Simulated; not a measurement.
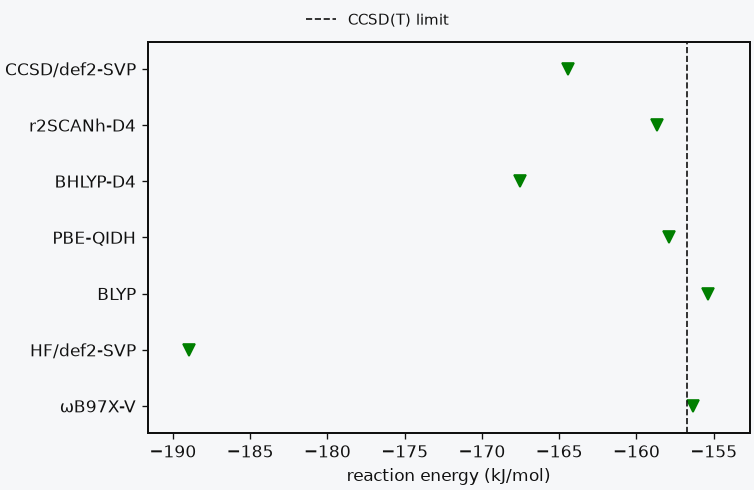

Electronic reaction energy of InBH₃OF (O[B](F)[InH2]) + HCl (Cl) → InH₂Cl ([Cl][InH2]) + BH₂OF (OBF) (SMILES in brackets) at several levels (functionals in def2-TZVPP unless a basis is named), isolated molecules at PBE0-D4 triple-zeta geometries, minima by their frequencies, no zero-point or thermal terms. The line is frozen-core CCSD(T) at the basis limit (MP2 extrapolated from triple and quadruple zeta, plus CCSD(T) less MP2 in a smaller set). PBE-QIDH holds a correlation term that converges slowly with the basis, so part of the distance to the limit is basis error. No dispersion term is added to PBE-QIDH and BLYP. The distance of CCSD/def2-SVP and HF/def2-SVP to the limit includes basis error. Core potentials past Kr. The limit lies 5.9 kJ/mol from CCSD(T)/def2-TZVPP, so the line itself is uncertain by a part of that.

> What range do the values span, the line included?

From −188.9 kJ/mol (HF/def2-SVP) to −155.3 kJ/mol (BLYP).

> What do zero-point energy and temperature add?

Zero-point change 8.6 kJ/mol; at 298.15 K and 1 bar the CCSD(T) limit plus thermal terms gives an enthalpy of reaction of −151.9 and a free energy of −152.0 kJ/mol (harmonic PBE0-D4 modes, ideal gas).

Caveats: outer-core shells are correlated without core-valence functions, which makes the correlated values less sure; spin-orbit coupling is left out, and with In it can shift these values.
